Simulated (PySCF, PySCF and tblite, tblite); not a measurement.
# C4H5NO: conformers and averaged spectra

Aim: find the conformers of C4H5NO (`N#CCCC=O`), weigh them, and average their properties.

Computed with tblite 0.8.0 (tight binding) and PySCF 2.14.0 (DFT, with response routines of our own); each step states its level. Atoms count from 0 throughout.

### Step 1. The molecule as given

11 atoms, charge 0, multiplicity 1; geometry from: MMFF94s geometry.

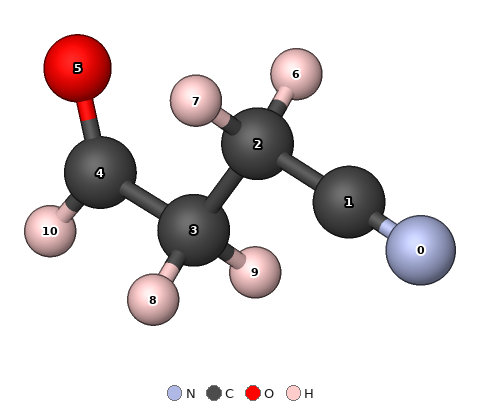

The starting geometry (nitrogen light blue, carbon dark grey, oxygen red, hydrogen pink), atoms numbered.

### Step 2. GFN2-xTB relaxation, conformer 1

Job settings and geometry (Å):

```
{"job": {"xc": "GFN2-xTB", "basis": "xTB", "kind": "relax"}, "charge": 0, "multiplicity": 1}
N     -3.099000    -0.578600     0.027300
C     -2.065000    -0.073800     0.051800
C     -0.715500     0.523700     0.103300
C      0.348100    -0.527600    -0.099500
C      1.728300     0.060600    -0.047900
O      1.950300     1.255900     0.104800
H     -0.580900     1.044700     1.054000
H     -0.638300     1.295400    -0.678900
H      0.234300    -1.045900    -1.053800
H      0.288500    -1.294700     0.702600
H      2.554500    -0.657000    -0.189600
```

On the command line:

```console
$ OMP_NUM_THREADS=1 python ens_run.py task.json out
```

This one command runs the whole study; its stages follow in the order run.

Output:

```text
step      E/eV     max force
  0    -490.66451    2.116
  1    -490.68266    2.805
  2    -490.72834    1.222
  3    -490.71827    2.042
  4    -490.73661    0.147
  5    -490.73815    0.123
  6    -490.74080    0.064
  7    -490.74105    0.046
  8    -490.74129    0.027
  9    -490.74129    0.027
 10    -490.74132    0.059
 11    -490.74139    0.043
 12    -490.74143    0.051
 13    -490.74149    0.029
 14    -490.74158    0.033
 15    -490.74164    0.032
 16    -490.74169    0.018
 17    -490.74171    0.010
 18    -490.74173    0.008
 19    -490.74173    0.006
 20    -490.74173    0.007
 21    -490.74174    0.005
 22    -490.74174    0.004
 23    -490.74174    0.004
 24    -490.74174    0.004
 25    -490.74175    0.004
```

Gain 0.077 eV; displacement 0.02 Å root mean square.

GFN2-xTB relaxation, conformer 2:

Job settings and geometry (Å):

```
{"job": {"xc": "GFN2-xTB", "basis": "xTB", "kind": "relax"}, "charge": 0, "multiplicity": 1}
N      1.872100     2.062800    -0.491000
C      1.440200     0.991900    -0.408600
C      0.935700    -0.381300    -0.227600
C     -0.340600    -0.378900     0.607200
C     -1.542100     0.120400    -0.133100
O     -1.574600     0.275300    -1.359100
H      1.691100    -0.979000     0.268300
H      0.758200    -0.832800    -1.205800
H     -0.214800     0.226900     1.514800
H     -0.577200    -1.409500     0.938300
H     -2.442700     0.306800     0.470600
```

Output:

```text
step      E/eV     max force
  0    -490.59143    2.994
  1    -490.54595    4.789
  2    -490.66810    2.127
  3    -490.64778    2.167
  4    -490.69141    0.247
  5    -490.69431    0.172
  6    -490.69979    0.182
  7    -490.70049    0.072
  8    -490.70102    0.058
  9    -490.70134    0.068
 10    -490.70160    0.052
 11    -490.70178    0.047
 12    -490.70197    0.047
 13    -490.70211    0.046
 14    -490.70220    0.031
 15    -490.70220    0.031
 16    -490.70223    0.028
 17    -490.70230    0.029
 18    -490.70233    0.083
 19    -490.70238    0.035
 20    -490.70242    0.026
 21    -490.70251    0.016
 22    -490.70255    0.018
 23    -490.70260    0.017
 24    -490.70265    0.018
 25    -490.70270    0.016
 26    -490.70273    0.019
 27    -490.70276    0.017
 28    -490.70279    0.014
 29    -490.70281    0.011
 30    -490.70282    0.008
 31    -490.70282    0.006
 32    -490.70283    0.007
 33    -490.70284    0.007
 34    -490.70284    0.006
 35    -490.70285    0.007
 36    -490.70285    0.008
 37    -490.70286    0.009
 38    -490.70287    0.009
 39    -490.70288    0.010
 40    -490.70289    0.010
 41    -490.70290    0.009
 42    -490.70291    0.009
 43    -490.70292    0.009
 44    -490.70292    0.008
 45    -490.70293    0.006
 46    -490.70293    0.006
 47    -490.70294    0.007
 48    -490.70294    0.009
 49    -490.70295    0.010
 50    -490.70296    0.010
 51    -490.70297    0.012
 52    -490.70299    0.009
 53    -490.70299    0.007
 54    -490.70300    0.006
 55    -490.70300    0.007
 56    -490.70301    0.008
 57    -490.70302    0.005
 58    -490.70302    0.004
 59    -490.70302    0.004
```

Gain 0.112 eV; displacement 0.04 Å root mean square.

**GFN2-xTB relaxation, conformer 3**

Job settings and geometry (Å):

```
{"job": {"xc": "GFN2-xTB", "basis": "xTB", "kind": "relax"}, "charge": 0, "multiplicity": 1}
N     -2.108600     1.787800     0.220300
C     -1.586500     0.796800    -0.035400
C     -0.854100    -0.458200    -0.313900
C      0.447300    -0.521700     0.440500
C      1.441900     0.453600    -0.098000
O      2.356400     0.121500    -0.849900
H     -0.680300    -0.528000    -1.399200
H     -1.487100    -1.300800    -0.029900
H      0.882000    -1.536400     0.355000
H      0.312800    -0.324100     1.521300
H      1.281700     1.512100     0.163200
```

Output:

```text
step      E/eV     max force
  0    -490.56606    2.549
  1    -490.59534    3.311
  2    -490.65538    0.851
  3    -490.65169    1.724
  4    -490.66263    0.232
  5    -490.66509    0.151
  6    -490.66908    0.224
  7    -490.66971    0.117
  8    -490.67042    0.101
  9    -490.67096    0.131
 10    -490.67151    0.096
 11    -490.67195    0.056
 12    -490.67242    0.070
 13    -490.67287    0.098
 14    -490.67326    0.071
 15    -490.67358    0.054
 16    -490.67395    0.060
 17    -490.67444    0.117
 18    -490.67502    0.129
 19    -490.67570    0.090
 20    -490.67656    0.097
 21    -490.67777    0.144
 22    -490.67934    0.222
 23    -490.68088    0.194
 24    -490.68194    0.076
 25    -490.68265    0.103
 26    -490.68343    0.136
 27    -490.68422    0.144
 28    -490.68471    0.150
 29    -490.68533    0.083
 30    -490.68589    0.077
 31    -490.68656    0.110
 32    -490.68746    0.129
 33    -490.68840    0.142
 34    -490.68917    0.111
 35    -490.68978    0.086
 36    -490.69036    0.097
 37    -490.69076    0.127
 38    -490.69135    0.189
 39    -490.69182    0.093
 40    -490.69247    0.090
 41    -490.69273    0.079
 42    -490.69305    0.074
 43    -490.69322    0.044
 44    -490.69337    0.047
 45    -490.69350    0.047
 46    -490.69366    0.039
 47    -490.69366    0.039
 48    -490.69374    0.058
 49    -490.69390    0.069
 50    -490.69393    0.071
 51    -490.69401    0.033
 52    -490.69412    0.033
 53    -490.69426    0.060
 54    -490.69439    0.055
 55    -490.69450    0.031
 56    -490.69460    0.033
 57    -490.69470    0.046
 58    -490.69479    0.039
 59    -490.69485    0.021
 60    -490.69490    0.020
 61    -490.69495    0.027
 62    -490.69500    0.027
 63    -490.69504    0.021
 64    -490.69509    0.020
 65    -490.69515    0.030
 66    -490.69520    0.025
 67    -490.69525    0.021
 68    -490.69530    0.024
 69    -490.69537    0.041
 70    -490.69547    0.057
 71    -490.69559    0.051
 72    -490.69571    0.037
 73    -490.69580    0.026
 74    -490.69588    0.034
 75    -490.69593    0.033
 76    -490.69597    0.018
 77    -490.69601    0.017
 78    -490.69604    0.017
 79    -490.69607    0.020
 80    -490.69610    0.015
 81    -490.69613    0.016
 82    -490.69617    0.023
 83    -490.69622    0.031
 84    -490.69627    0.027
 85    -490.69631    0.015
 86    -490.69633    0.014
 87    -490.69635    0.015
 88    -490.69638    0.020
 89    -490.69640    0.018
 90    -490.69642    0.011
 91    -490.69643    0.008
 92    -490.69644    0.008
 93    -490.69644    0.005
 94    -490.69645    0.005
 95    -490.69645    0.004
```

The energy fell by 0.130 eV, and the atoms moved 0.24 Å (root mean square).

### Step 3. GFN2-xTB relaxation, conformer 4

Job settings and geometry (Å):

```
{"job": {"xc": "GFN2-xTB", "basis": "xTB", "kind": "relax"}, "charge": 0, "multiplicity": 1}
N      3.008000     0.809800    -0.577300
C      2.003600     0.255100    -0.368600
C      0.758000    -0.457700    -0.095600
C     -0.398700     0.537500     0.048400
C     -1.679100    -0.229000     0.271200
O     -2.242500    -0.311600     1.348800
H      0.845300    -1.061600     0.803100
H      0.546300    -1.144400    -0.917000
H     -0.510800     1.156600    -0.830800
H     -0.239300     1.193300     0.917700
H     -2.085300    -0.745300    -0.625700
```

Output:

```text
step      E/eV     max force
  0    -490.58106    2.982
  1    -490.41728    8.859
  2    -490.63893    1.330
  3    -490.63442    1.768
  4    -490.65666    0.207
  5    -490.65989    0.165
  6    -490.66466    0.278
  7    -490.66591    0.135
  8    -490.66639    0.066
  9    -490.66675    0.082
 10    -490.66707    0.092
 11    -490.66730    0.060
 12    -490.66752    0.042
 13    -490.66777    0.079
 14    -490.66805    0.079
 15    -490.66829    0.048
 16    -490.66853    0.038
 17    -490.66853    0.038
 18    -490.66865    0.033
 19    -490.66887    0.104
 20    -490.66891    0.159
 21    -490.66903    0.076
 22    -490.66913    0.036
 23    -490.66941    0.086
 24    -490.66959    0.081
 25    -490.66977    0.053
 26    -490.67005    0.062
 27    -490.67049    0.106
 28    -490.67105    0.119
 29    -490.67162    0.087
 30    -490.67225    0.072
 31    -490.67307    0.129
 32    -490.67419    0.186
 33    -490.67556    0.192
 34    -490.67704    0.225
 35    -490.67855    0.175
 36    -490.67921    0.415
 37    -490.67904    0.356
 38    -490.68135    0.140
 39    -490.68200    0.069
 40    -490.68284    0.166
 41    -490.68328    0.098
 42    -490.68357    0.091
 43    -490.68371    0.028
 44    -490.68381    0.029
 45    -490.68399    0.037
 46    -490.68411    0.037
 47    -490.68423    0.027
 48    -490.68433    0.021
 49    -490.68439    0.024
 50    -490.68443    0.021
 51    -490.68446    0.011
 52    -490.68447    0.018
 53    -490.68448    0.020
 54    -490.68448    0.008
 55    -490.68449    0.006
 56    -490.68450    0.009
 57    -490.68450    0.011
 58    -490.68451    0.008
 59    -490.68451    0.003
```

Relaxing gained 0.103 eV and moved the atoms by 0.22 Å on average (rms).

GFN2-xTB relaxation, conformer 5:

Job settings and geometry (Å):

```
{"job": {"xc": "GFN2-xTB", "basis": "xTB", "kind": "relax"}, "charge": 0, "multiplicity": 1}
N     -1.731700     2.073800     0.732000
C     -1.370500     0.998900     0.542600
C     -0.882900    -0.383700     0.346700
C      0.262100    -0.432500    -0.652400
C      1.507900     0.176900    -0.059200
O      2.236500     0.923600    -0.710500
H     -1.719100    -0.985600    -0.042400
H     -0.587900    -0.808700     1.309600
H      0.018200     0.064400    -1.581000
H      0.494000    -1.486800    -0.865300
H      1.778700    -0.137600     0.953900
```

Output:

```text
step      E/eV     max force
  0    -490.56964    2.862
  1    -490.57888    3.575
  2    -490.65078    1.138
  3    -490.64322    2.158
  4    -490.66139    0.239
  5    -490.66423    0.148
  6    -490.66769    0.121
  7    -490.66833    0.072
  8    -490.66894    0.050
  9    -490.66918    0.051
 10    -490.66940    0.040
 11    -490.66940    0.040
 12    -490.66950    0.055
 13    -490.66968    0.090
 14    -490.66980    0.061
 15    -490.66993    0.071
 16    -490.67014    0.076
 17    -490.67043    0.051
 18    -490.67058    0.049
 19    -490.67083    0.074
 20    -490.67108    0.064
 21    -490.67136    0.040
 22    -490.67156    0.033
 23    -490.67171    0.039
 24    -490.67189    0.044
 25    -490.67218    0.054
 26    -490.67257    0.067
 27    -490.67289    0.049
 28    -490.67307    0.029
 29    -490.67318    0.029
 30    -490.67328    0.030
 31    -490.67342    0.033
 32    -490.67358    0.041
 33    -490.67377    0.043
 34    -490.67400    0.038
 35    -490.67427    0.045
 36    -490.67459    0.051
 37    -490.67496    0.065
 38    -490.67531    0.049
 39    -490.67555    0.048
 40    -490.67572    0.106
 41    -490.67597    0.053
 42    -490.67633    0.049
 43    -490.67679    0.051
 44    -490.67696    0.032
 45    -490.67707    0.025
 46    -490.67717    0.046
 47    -490.67723    0.028
 48    -490.67729    0.020
 49    -490.67734    0.020
 50    -490.67738    0.021
 51    -490.67746    0.025
 52    -490.67753    0.022
 53    -490.67757    0.012
 54    -490.67759    0.011
 55    -490.67760    0.010
 56    -490.67761    0.008
 57    -490.67762    0.008
 58    -490.67763    0.008
 59    -490.67764    0.008
 60    -490.67764    0.006
 61    -490.67764    0.005
 62    -490.67764    0.002
```

Gain 0.108 eV; displacement 0.16 Å root mean square.

### Step 4. DFT optimisation, start 1: PBE0-D3(BJ)/def2-SVP

Job settings and geometry (Å):

```
{"job": {"kind": "geom", "xc": "PBE0", "basis": "def2-SVP", "d3": "d3bj", "grid": 1, "maxiter": 40}, "charge": 0, "multiplicity": 1}
N     -3.076122    -0.560795     0.023817
C     -2.045493    -0.068217     0.059137
C     -0.736057     0.528050     0.099541
C      0.356318    -0.528979    -0.090061
C      1.730009     0.079051    -0.052213
O      2.030659     1.073305     0.542137
H     -0.603408     1.032005     1.061039
H     -0.664270     1.282719    -0.688692
H      0.237778    -1.044458    -1.047513
H      0.299409    -1.292572     0.691067
H      2.473905    -0.490171    -0.643158
```

Output:

```text
step      E/eV     max force
  0     -7750.97613   1.9103
  1     -7751.03832   0.9524
  2     -7751.05488   0.5727
  3     -7751.02423   1.2873
  4     -7751.06158   0.2934
  5     -7751.06647   0.4637
  6     -7751.07012   0.2623
  7     -7751.06880   0.9692
  8     -7751.07308   0.1043
  9     -7751.07444   0.2537
 10     -7751.07503   0.2086
 11     -7751.07550   0.0353
 12     -7751.07558   0.0341
 13     -7751.07559   0.0065
```

Wall time 42 s (1 thread of Arm Neoverse V2, shared host); peak memory 0.43 GiB.

The energy fell by 0.099 eV, and the atoms moved 0.19 Å (root mean square).

### Step 5. DFT optimisation, start 2: PBE0-D3(BJ)/def2-SVP

Job settings and geometry (Å):

```
{"job": {"kind": "geom", "xc": "PBE0", "basis": "def2-SVP", "d3": "d3bj", "grid": 1, "maxiter": 40}, "charge": 0, "multiplicity": 1}
N      1.854626     2.024630    -0.478942
C      1.451415     0.960072    -0.383787
C      0.937727    -0.378435    -0.226561
C     -0.340898    -0.368300     0.618904
C     -1.535294     0.106207    -0.165782
O     -1.561511     0.280326    -1.348798
H      1.710698    -0.991924     0.243210
H      0.715926    -0.780270    -1.219436
H     -0.224914     0.263274     1.502906
H     -0.569635    -1.379475     0.969068
H     -2.432714     0.266565     0.463255
```

Output:

```text
step      E/eV     max force
  0     -7750.99350   1.9517
  1     -7751.03109   0.7084
  2     -7751.03177   0.2530
  3     -7751.03441   0.1090
  4     -7751.03527   0.0663
  5     -7751.03542   0.1169
  6     -7751.03549   0.0296
  7     -7751.03552   0.0071
```

Run time: 24 s. Hardware: 1 thread of Arm Neoverse V2, shared host; peak memory 0.44 GiB.

Relaxing gained 0.042 eV and moved the atoms by 0.06 Å on average (rms).

### Step 6. DFT optimisation, start 3: PBE0-D3(BJ)/def2-SVP

Job settings and geometry (Å):

```
{"job": {"kind": "geom", "xc": "PBE0", "basis": "def2-SVP", "d3": "d3bj", "grid": 1, "maxiter": 40}, "charge": 0, "multiplicity": 1}
N     -2.009970     1.815203     0.273129
C     -1.519541     0.815568     0.016685
C     -0.897328    -0.448870    -0.290508
C      0.477686    -0.575243     0.379760
C      1.448309     0.455850    -0.132549
O      2.595810     0.242804    -0.394956
H     -0.799541    -0.535824    -1.376544
H     -1.557415    -1.247099     0.060474
H      0.888655    -1.574156     0.223392
H      0.375227    -0.409894     1.457062
H      1.003532     1.464331    -0.241908
```

Output:

```text
step      E/eV     max force
  0     -7750.90585   1.9467
  1     -7750.94495   0.1565
  2     -7750.94563   0.0592
  3     -7750.94578   0.0927
  4     -7750.94587   0.0152
```

It took 15 s on 1 thread of Arm Neoverse V2, shared host; peak memory 0.44 GiB.

Gain 0.040 eV; displacement 0.04 Å root mean square.

### Step 7. DFT optimisation, start 4: PBE0-D3(BJ)/def2-SVP

Job settings and geometry (Å):

```
{"job": {"kind": "geom", "xc": "PBE0", "basis": "def2-SVP", "d3": "d3bj", "grid": 1, "maxiter": 40}, "charge": 0, "multiplicity": 1}
N      2.937996     0.838364    -0.642264
C      1.982257     0.254817    -0.416829
C      0.765266    -0.466157    -0.136623
C     -0.386906     0.505458     0.147976
C     -1.697543    -0.218099     0.292703
O     -2.536248     0.031712     1.107322
H      0.937549    -1.114985     0.726920
H      0.531275    -1.094069    -1.002011
H     -0.496175     1.196189    -0.695014
H     -0.190639     1.096284     1.044662
H     -1.841407    -1.026843    -0.452806
```

Output:

```text
step      E/eV     max force
  0     -7750.89738   1.9491
  1     -7750.93253   0.2239
  2     -7750.93343   0.0516
  3     -7750.93373   0.1721
  4     -7750.93335   0.1941
  5     -7750.93397   0.0815
  6     -7750.93403   0.0374
  7     -7750.93382   0.1070
  8     -7750.93402   0.0054
```

Wall time 27 s (1 thread of Arm Neoverse V2, shared host); peak memory 0.44 GiB.

Gain 0.037 eV; displacement 0.04 Å root mean square.

### Step 8. DFT optimisation, start 5: PBE0-D3(BJ)/def2-SVP

Job settings and geometry (Å):

```
{"job": {"kind": "geom", "xc": "PBE0", "basis": "def2-SVP", "d3": "d3bj", "grid": 1, "maxiter": 40}, "charge": 0, "multiplicity": 1}
N     -1.624452     2.019103     0.838622
C     -1.309493     0.944221     0.615404
C     -0.906130    -0.411716     0.328411
C      0.269239    -0.438219    -0.653067
C      1.500812     0.232538    -0.102807
O      2.353889     0.742859    -0.767098
H     -1.763615    -0.942412    -0.094196
H     -0.630713    -0.895684     1.270344
H      0.002519     0.029925    -1.603000
H      0.539436    -1.478416    -0.861553
H      1.573932     0.200470     1.002976
```

Output:

```text
step      E/eV     max force
  0     -7750.89397   1.9900
  1     -7750.93183   0.2520
  2     -7750.93170   0.1553
  3     -7750.93215   0.2043
  4     -7750.93275   0.1890
  5     -7750.93304   0.0993
  6     -7750.93303   0.0291
  7     -7750.93307   0.0149
```

Wall time 25 s (1 thread of Arm Neoverse V2, shared host); peak memory 0.44 GiB.

Relaxing gained 0.039 eV and moved the atoms by 0.05 Å on average (rms).

### Step 9. DFT optimisation, start 6: PBE0-D3(BJ)/def2-SVP

Job settings and geometry (Å):

```
{"job": {"kind": "geom", "xc": "PBE0", "basis": "def2-SVP", "d3": "d3bj", "grid": 1, "maxiter": 40}, "charge": 0, "multiplicity": 1}
N     -2.116694     1.790888     0.222914
C     -1.581163     0.792471    -0.023904
C     -0.862861    -0.454391    -0.315497
C      0.448552    -0.529053     0.450832
C      1.443482     0.455568    -0.103711
O      2.361891     0.122403    -0.845515
H     -0.680531    -0.530890    -1.393728
H     -1.492820    -1.305287    -0.032366
H      0.877511    -1.532960     0.355651
H      0.317500    -0.322805     1.518646
H      1.285133     1.514057     0.166679
```

Output:

```text
step      E/eV     max force
  0     -7750.86861   2.4126
  1     -7750.92710   0.5722
  2     -7750.93199   0.1510
  3     -7750.93407   0.3729
  4     -7750.93590   0.3611
  5     -7750.93772   0.1024
  6     -7750.93864   0.3328
  7     -7750.93997   0.0718
  8     -7750.94139   0.0667
  9     -7750.93347   1.2151
 10     -7750.94243   0.1961
 11     -7750.94369   0.1355
 12     -7750.94199   0.5925
 13     -7750.94437   0.0987
 14     -7750.94469   0.2525
 15     -7750.94497   0.1795
 16     -7750.94546   0.0433
 17     -7750.94569   0.0679
 18     -7750.94580   0.0251
 19     -7750.94584   0.0081
```

Run time: 61 s. Hardware: 1 thread of Arm Neoverse V2, shared host; peak memory 0.44 GiB.

Relaxing gained 0.077 eV and moved the atoms by 0.22 Å on average (rms).

### Step 10. Shieldings, conformer 1: PBE0/pcSseg-1

Job settings and geometry (Å):

```
{"job": {"xc": "PBE0", "basis": "pcSseg-1", "kind": "nmr", "pop": true}, "charge": 0, "multiplicity": 1}
N     -3.123339    -0.540999     0.025153
C     -2.069355    -0.066546     0.079650
C     -0.732457     0.506889     0.143516
C      0.358862    -0.518389    -0.139758
C      1.736007     0.078944    -0.067052
O      1.955517     1.232349     0.186118
H     -0.581821     0.955986     1.137779
H     -0.664735     1.340743    -0.572820
H      0.236765    -0.976536    -1.137305
H      0.315078    -1.364190     0.569299
H      2.572205    -0.638314    -0.269478
```

Output:

```text
coarse grid: 9592 points
cycle   1  E = -284.8346622159  dE =  8.083e-01  |g| = 8.202e-01  |ddm| = 3.016e+00
cycle   2  E = -284.3061591681  dE =  5.285e-01  |g| = 1.815e+00  |ddm| = 2.540e+00
cycle   3  E = -284.9748027788  dE = -6.686e-01  |g| = 9.720e-02  |ddm| = 1.926e+00
cycle   4  E = -284.9759755645  dE = -1.173e-03  |g| = 7.166e-02  |ddm| = 1.174e-01
cycle   5  E = -284.9769333908  dE = -9.578e-04  |g| = 3.434e-02  |ddm| = 6.432e-02
cycle   6  E = -284.9771676685  dE = -2.343e-04  |g| = 5.974e-03  |ddm| = 2.578e-02
cycle   7  E = -284.9771748106  dE = -7.142e-06  |g| = 1.735e-03  |ddm| = 4.499e-03
final grid: 93896 points
cycle   8  E = -285.0214163515  dE = -5.204e-06  |g| = 1.235e-02  |ddm| = 2.084e-02
cycle   9  E = -285.0213375451  dE =  7.881e-05  |g| = 2.400e-02  |ddm| = 2.651e-02
cycle  10  E = -285.0214450856  dE = -1.075e-04  |g| = 1.827e-03  |ddm| = 1.856e-02
cycle  11  E = -285.0214458191  dE = -7.335e-07  |g| = 1.693e-04  |ddm| = 1.387e-03
cycle  12  E = -285.0214458248  dE = -5.639e-09  |g| = 7.713e-05  |ddm| = 2.013e-04
cycle  13  E = -285.0214458255  dE = -7.350e-10  |g| = 5.498e-05  |ddm| = 7.110e-05
cycle  14  E = -285.0214458261  dE = -6.340e-10  |g| = 7.848e-06  |ddm| = 4.072e-05
converged SCF energy = -285.0214458261

GIAO shielding tensors (ppm)
atom      isotropic    diamagn.    paramagn.     s11        s22        s33       span
  0 N      -41.723     339.108    -380.831   -216.832   -209.688    301.351    518.182
  1 C       60.759     259.004    -198.244    -58.668    -52.243    293.189    351.856
  2 C      173.615     248.182     -74.567    165.670    170.397    184.778     19.109
  3 C      140.409     253.260    -112.851    111.541    131.492    178.193     66.653
  4 C      -17.448     246.180    -263.628   -115.001    -33.289     95.946    210.947
  5 O     -361.425     400.311    -761.736  -1002.053   -465.630    383.407   1385.460
  6 H       28.994      28.799       0.196     24.128     28.150     34.706     10.578
  7 H       29.005      28.777       0.228     24.150     28.142     34.723     10.574
  8 H       28.671      30.731      -2.060     25.479     27.828     32.706      7.227
  9 H       28.672      30.745      -2.073     25.485     27.829     32.702      7.216
 10 H       21.459      26.392      -4.933     19.658     19.697     25.023      5.365
```

Run time: 7.3 s. Hardware: 1 thread of Arm Neoverse V2, shared host; peak memory 0.7 GiB.

This run: HOMO -8.13 eV, LUMO -1.21 eV; dipole 3.10 D.

(Part 1 of 3 ends here.)
